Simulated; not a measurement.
Single-point calculation of Hf₃N₃

System: Hf₃N₃, multiplicity 3.
Method: UKS PBE0-d3bjatm/def2-TZVP.

The geometry comes from this level: PBE0-D4/def2-SVP.

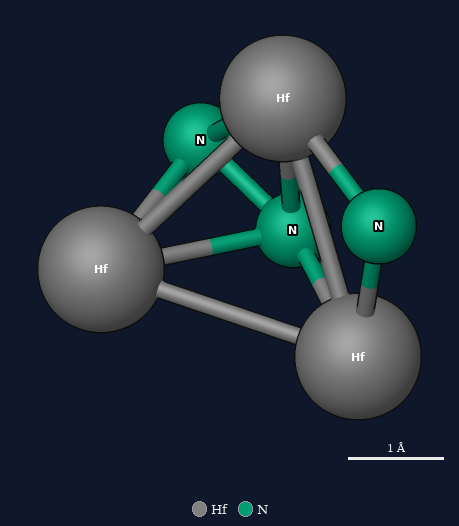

Fig. 1: The input geometry (ball-and-stick view, seen at a tilt). Sticks mark near contacts. Bond lengths as drawn: Hf–Hf 2.78 to 2.92 Å, Hf–N 1.91 to 2.19 Å and N–N 1.39 Å.

### Input
```yaml
crystal:
  periodic: [false, false, false]
  atoms:
    - {symbol: Hf, position_ang: [1.048459, 0.698247, -0.690026]}
    - {symbol: Hf, position_ang: [-1.372689, -0.798532, -0.725128]}
    - {symbol: Hf, position_ang: [0.595098, -1.052379, 1.417525]}
    - {symbol: N, position_ang: [0.403815, 0.952262, 1.382257]}
    - {symbol: N, position_ang: [-0.010573, -0.334934, -1.973912]}
    - {symbol: N, position_ang: [-0.664110, 0.535345, 0.589284]}
basis:
  gaussian: {orbitals: def2-TZVP}
magnetization: {spin_polarized: true, initial_magnetization: 2}
hamiltonian: {xc: {name: PBE0}, dispersion: d3bjatm, pseudopotentials: {relativity: scalar}}
scf: {omitted_lower_state_checks: [starts]}
```

Launched with:
```bash
dft run in.yaml --threads 4 --pin off --events-out ev --progress --plain --max-ram 8704MiB
```

### Output
```
Error: a molecule whose nuclei and cores have a total charge of 57 cannot have a net charge of 0 together with 2 unpaired electrons
```

### What the run reported

- outcome: refused by the program
- hardware: 4 threads of Arm Neoverse V1, 23 GiB of memory available, shared host

### What went wrong

The input was spoiled on purpose: the charge and multiplicity don't fit the number of electrons. The program refused the input: “a molecule whose nuclei and cores have a total charge of 57 cannot have a net charge of 0 together with 2 unpaired electrons”

Time and hardware: the run behind this (6 atoms in its input) lasted 0.05 s of wall time on 4 threads of Arm Neoverse V1. The machine was shared with other jobs. The program was a development build.
